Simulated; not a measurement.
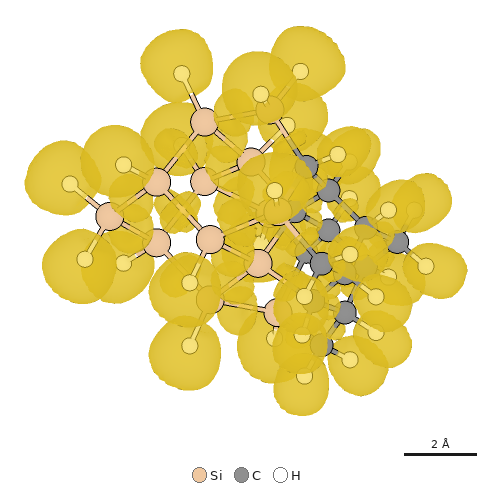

Figure. C₁₃H₃₀Si₁₃ (C26H30 bond sphere) (charge −1, doublet). Isosurface of the electron localisation function at 0.85 (yellow), seen at an oblique angle. Core shells and regions of very low density are left out.

Geometry: r2SCAN-D4/def2-SVP; the highest occupied orbital lies above zero, a sign that basis and functional describe the outermost electron poorly.

All numbers below come from an electronic-structure code, UKS PBE0-D4/def2-SVP.

C₁₃H₃₀Si₁₃ (charge −1, doublet), 56 atoms.

Q: What do the ELF domains correspond to?

A: The ELF exceeds this value in 14 regions between bonded C–C atoms (shared pairs), nine regions between bonded C–Si atoms (shared pairs), 14 regions between bonded Si–Si atoms (shared pairs) and 30 regions around hydrogen nuclei. Profiles from the grid: C–C (1.52 Å): the ELF peaks at about 0.95 between the atoms, as expected for a covalent bond. C–Si (1.90 Å): the ELF peaks at about 0.95 between the atoms (a covalent bond).

Timing: the PBE0-D4/def2-SVP single point behind this (56 atoms in its input) took 11 s (wall time) on one NVIDIA H100 GPU, with 2 threads of AMD EPYC 7R13. The host and GPU were shared, and the program was a development build.
